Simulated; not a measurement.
Consider Si2ClO2 (slab).

Input

```
crystal:
  lattice:
    - [4.434821869, 0.0, 0.0]
    - [0.0, 2.6747403133, 0.0]
    - [0.0, 0.0, 17.6071914814]
  atoms:
    - { symbol: Si, position: [0.1679831653, 0.25, 0.3468577875] }
    - { symbol: Si, position: [0.6679831653, 0.75, 0.2271799] }
    - { symbol: O, position: [0.3920168347, 0.75, 0.3044830721] }
    - { symbol: O, position: [0.8920168347, 0.25, 0.2695546154] }
    - { symbol: Cl, position: [0.1679831653, 0.25, 0.468399034], spin: 1.0 }
basis:
  ecutwfc: 420
kpoints:
  mp_grid: { grid: [6, 10, 1] }
hamiltonian:
  xc: pbe
  pseudopotentials: { kind: paw, paw: { folder: soft_1 } }
  dispersion: d3bj
scf:
  occupations: { method: gaussian, width: 0.05 }
output:
  forces: true
  eigenvalues: true
  populations: true
  write_density: true
  write_potential: true
  elf: true
  volumetric_format: npy
magnetization:
  spin_polarized: true
relax:
  adjacent_minimum: "off"
  f_tol: 0.025
  max_steps: 16
  constraints: [{ sites: [0, 1, 2, 3] }, { sites: [4], fix: xy }]
efield:
  axis: 3
  dipole_correction: true
  ramp_width: 0.04
```

Launched as:

```sh
dft run input.yaml --threads 1 --pin off --max-ram 3072MiB --backend cpu --events-out ev --progress --plain --runs-dir out
```

The fields are those of the run's last geometry, not of the input's.

A point of a scan over the structure, not its minimum; not relaxed (largest force 1.2 eV/Å); PAW files of the earlier set (soft_1); spin-polarised.

Theory: DFT PBE+D3(BJ), scalar-relativistic, plane waves, PAW.

> Predict the valence pseudo-density and electron localisation function between the atoms.

Si–O (1.83 Å): ρ at the midpoint is about 0.8 e/Å³; the ELF peaks at about 0.85 between the atoms, as expected for a shared but strongly polarised pair.
Si–Cl (2.07 Å): the density is about 0.88 e/Å³ at the midpoint; the ELF peaks at about 0.80 between the atoms: a shared but strongly polarised pair.

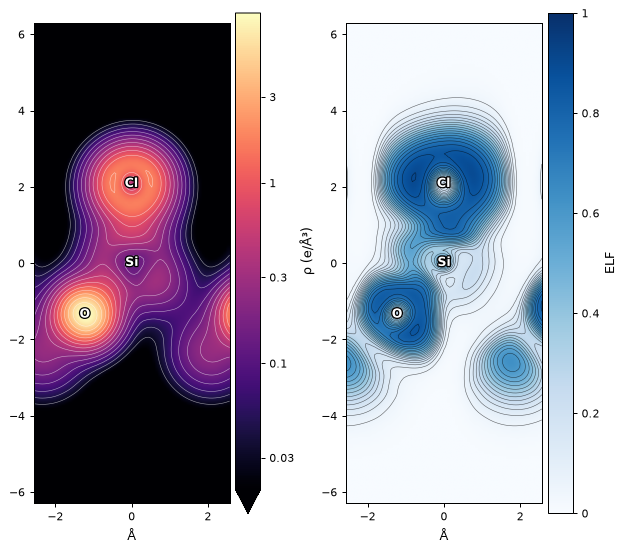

Computed valence pseudo-density and electron localisation function on the (010) plane of the calculation cell, a cut from vacuum to vacuum, in this order. 

Core electrons are frozen (PAW), and the valence fields are smoothed inside the atomic spheres.

A run of the PBE+D3(BJ) relaxation behind this (5 atoms in its input) took 1.9 min on one thread of AMD EPYC 7R43 (Zen 3), with a peak memory of 0.53 GiB. The host was shared, and the program was a development build.
